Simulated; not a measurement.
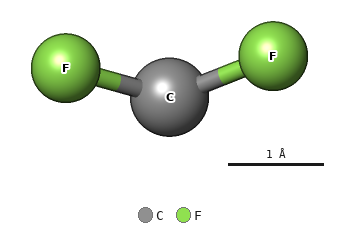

Fig. 1: The input geometry (ball-and-stick view, seen at an oblique angle). Bond lengths as drawn: C–F 1.31 Å.

# Geometry relaxation of CF2

CF2, computed with B3LYP/def2-SVP, RKS.

Figures and captions count atoms from 1; the log counts them from 0 in places.

## What the program printed
```
The last accepted step is kept in runs//last_step.txt (removed where the run ends without a failure and the disk answers)
Functional definition: B3LYP
  name "B3LYP"
  parameter a0 = 0.2
  parameter ax = 0.72
  parameter ac = 0.81
  exchange = (1 - a0 - ax)*slater_x + ax*b88_x + a0*exact_x
  correlation = (1 - ac)*vwn_rpa_c + ac*lyp_c
445 factors; integrals over basis functions are off by at most 2.7e-4 eV
mean field evaluation 1: about -6462.0255 eV, gradient 2.4e1 eV
mean field evaluation 2: about -6461.1323 eV, gradient 3.5e1 eV
mean field evaluation 4: about -6462.8511 eV, gradient 4.2e-1 eV
mean field evaluation 8: about -6462.8509 eV, gradient 9.2e-3 eV
mean field -6462.85086569 eV, -237.5053886364 hartree, gradient 8.3e-6 eV, S^2 0.000000; 0 other end points of the search recorded, 0 dependent functions left out
the calculation of the forces begins
reference -6462.85097178 eV, -237.5053925353 hartree; 12, 12 occupied and 30, 30 virtual orbitals, 445 factors
relax step   1: F+E_penalty+E_count = -6462.85086569 eV  Δ(F+E_penalty+E_count) = +0.000e0 eV  max|allowed force component| = 1.437e0 eV/Å  Δτ_max = 0.0000 Å  (24 SCF iters, accepted)
these checks for a lower state are left out or cut short: starts, cluster_reference, orbital_swaps, neighbouring_geometries, increment
445 factors; integrals over basis functions are off by at most 2.5e-4 eV
mean field evaluation 16: about -6463.0118 eV, gradient 1.2e-1 eV
mean field -6463.01010456 eV, -237.5112405570 hartree, gradient 1.4e-5 eV, S^2 0.000000; 0 other end points of the search recorded, 0 dependent functions left out
the calculation of the forces begins
reference -6463.01021131 eV, -237.5112444799 hartree; 12, 12 occupied and 30, 30 virtual orbitals, 445 factors
relax step   2: F+E_penalty+E_count = -6463.01010456 eV  Δ(F+E_penalty+E_count) = -1.592e-1 eV  max|allowed force component| = 3.514e-1 eV/Å  Δτ_max = 0.0559 Å  (25 SCF iters, accepted)
these checks for a lower state are left out or cut short: starts, cluster_reference, orbital_swaps, neighbouring_geometries, increment
445 factors; integrals over basis functions are off by at most 2.5e-4 eV
mean field -6463.01672183 eV, -237.5114837373 hartree, gradient 4.1e-5 eV, S^2 0.000000; 0 other end points of the search recorded, 0 dependent functions left out
the calculation of the forces begins
reference -6463.01682884 eV, -237.5114876696 hartree; 12, 12 occupied and 30, 30 virtual orbitals, 445 factors
relax step   3: F+E_penalty+E_count = -6463.01672183 eV  Δ(F+E_penalty+E_count) = -6.617e-3 eV  max|allowed force component| = 1.120e-1 eV/Å  Δτ_max = 0.0151 Å  (23 SCF iters, accepted)
these checks for a lower state are left out or cut short: starts, cluster_reference, orbital_swaps, neighbouring_geometries, increment
445 factors; integrals over basis functions are off by at most 2.6e-4 eV
mean field evaluation 32: about -6463.0169 eV, gradient 1.4e-4 eV
mean field -6463.01689119 eV, -237.5114899611 hartree, gradient 2.0e-5 eV, S^2 0.000000; 0 other end points of the search recorded, 0 dependent functions left out
the calculation of the forces begins
reference -6463.01699821 eV, -237.5114938941 hartree; 12, 12 occupied and 30, 30 virtual orbitals, 445 factors
relax step   4: F+E_penalty+E_count = -6463.01689119 eV  Δ(F+E_penalty+E_count) = -1.694e-4 eV  max|allowed force component| = 2.116e-2 eV/Å  Δτ_max = 0.0017 Å  (21 SCF iters, accepted)
these checks for a lower state are left out or cut short: starts, cluster_reference, orbital_swaps, neighbouring_geometries, increment
445 factors; integrals over basis functions are off by at most 2.6e-4 eV
mean field -6463.01689576 eV, -237.5114901291 hartree, gradient 4.0e-5 eV, S^2 0.000000; 0 other end points of the search recorded, 0 dependent functions left out
the calculation of the forces begins
reference -6463.01700280 eV, -237.5114940626 hartree; 12, 12 occupied and 30, 30 virtual orbitals, 445 factors
relax step   5: F+E_penalty+E_count = -6463.01689576 eV  Δ(F+E_penalty+E_count) = -4.573e-6 eV  max|allowed force component| = 7.040e-3 eV/Å  Δτ_max = 0.0004 Å  (17 SCF iters, accepted)
```

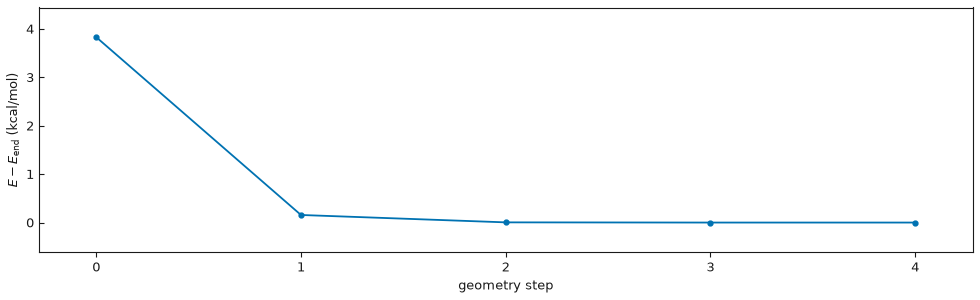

Fig. 2: Progress of the relaxation, step by step (the first geometry is step 0 here and step 1 in the log).

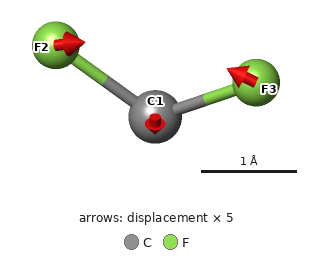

Fig. 3: The starting structure with the displacements as red arrows, magnified 5 times (ball-and-stick view, seen at a tilt). The two geometries are laid on each other by the best rigid fit. After 4 geometry steps the energy has fallen by 3.83 kcal/mol. The largest force component goes from 1.4 to 0.007 eV/Å. The largest moves after the best rigid fit, 0.070 Å, are those of F2 and F3. By element the largest moves are F 0.070 Å, C 0.048 Å. Distances before and after: C1–F2 1.310 → 1.299 Å. Among the angles that change: F2–C1–F3 113.3° → 104.8°. (Atoms are counted from 1 in the order of the input.)

```
445 factors; integrals over basis functions are off by at most 2.6e-4 eV
mean field -6463.01689576 eV, -237.5114901291 hartree, gradient 4.0e-5 eV, S^2 0.000000; 1 other end points of the search recorded, 0 dependent functions left out
the calculation of the forces begins
reference -6463.01700280 eV, -237.5114940626 hartree; 12, 12 occupied and 30, 30 virtual orbitals, 445 factors
Total energy: -6463.01700280 eV, -237.5114940626 hartree
Atom 0 at    -0.174303     0.573355    -0.038680 Å, force     0.002224    -0.007040     0.000337 eV/Å
Atom 1 at     0.299484     1.510504    -0.802845 Å, force     0.000286     0.003858    -0.001591 eV/Å
Atom 2 at    -1.117281     1.147341     0.645425 Å, force    -0.002510     0.003182     0.001253 eV/Å
Dipole moment:    -0.048135     0.155023    -0.008212 e Å
```

## Trajectory as extended XYZ (Å, eV, eV/Å), 5 frames, from step=1 to step=5
```
3
Properties=species:S:1:pos:R:3:forces:R:3 step=1 energy=-6462.85087
C    -0.1884    0.6188   -0.0411    0.4454  -1.4373   0.0770
F     0.3515    1.4993   -0.8476   -1.3234   0.4370   1.0865
F    -1.1552    1.1131    0.6926    0.8780   1.0004  -1.1635
3
Properties=species:S:1:pos:R:3:forces:R:3 step=2 energy=-6463.01011
C    -0.1757    0.5779   -0.0389   -0.0123   0.0378  -0.0015
F     0.3096    1.5107   -0.8124   -0.3370  -0.1065   0.3514
F    -1.1260    1.1427    0.6552    0.3493   0.0688  -0.3500
3
Properties=species:S:1:pos:R:3:forces:R:3 step=3 energy=-6463.01672
C    -0.1737    0.5714   -0.0386   -0.0350   0.1120  -0.0057
F     0.2985    1.5113   -0.8022    0.0169  -0.0560   0.0034
F    -1.1170    1.1485    0.6447    0.0181  -0.0560   0.0023
3
Properties=species:S:1:pos:R:3:forces:R:3 step=4 energy=-6463.01689
C    -0.1742    0.5730   -0.0387   -0.0067   0.0212  -0.0010
F     0.2994    1.5107   -0.8029   -0.0018  -0.0118   0.0058
F    -1.1174    1.1475    0.6454    0.0085  -0.0093  -0.0048
3
Properties=species:S:1:pos:R:3:forces:R:3 step=5 energy=-6463.01690
C    -0.1743    0.5734   -0.0387    0.0022  -0.0070   0.0003
F     0.2995    1.5105   -0.8028    0.0003   0.0039  -0.0016
F    -1.1173    1.1473    0.6454   -0.0025   0.0032   0.0013
```

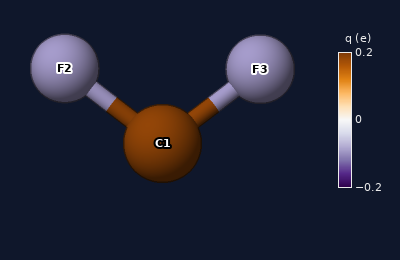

Fig. 4: Mulliken charges, as the colour of each atom (ball-and-stick view, seen on its broad side; atoms are numbered from 1 in the order of the input). By element: C +0.19 and F −0.09 e.

This output came from the following input.

## The input
```yaml
crystal:
  periodic: [false, false, false]
  atoms:
    - symbol: C
      position_ang: [-0.188400, 0.618800, -0.041100]
    - symbol: F
      position_ang: [0.351500, 1.499300, -0.847600]
    - symbol: F
      position_ang: [-1.155200, 1.113100, 0.692600]
basis:
  gaussian:
    orbitals: def2-SVP
hamiltonian:
  xc: {name: B3LYP}
relax: {}
```

Run as:
```bash
dft run molecule.yaml --threads 1 --pin off --max-ram 3480MiB --events-out events.jsonl --progress --plain --runs-dir runs
```

## Results in brief

- outcome: converged
- total energy: −237.511494 hartree
- basis functions: 42
- largest force: 0.007 eV/Å
- SCF solution under orbital rotations: stable
- dipole moment: 0.78 D
- hardware: 1 thread of Arm Neoverse V1, 24 GiB of memory available, shared host
- wall time: 3.9 s
- peak memory: 0.085 GiB
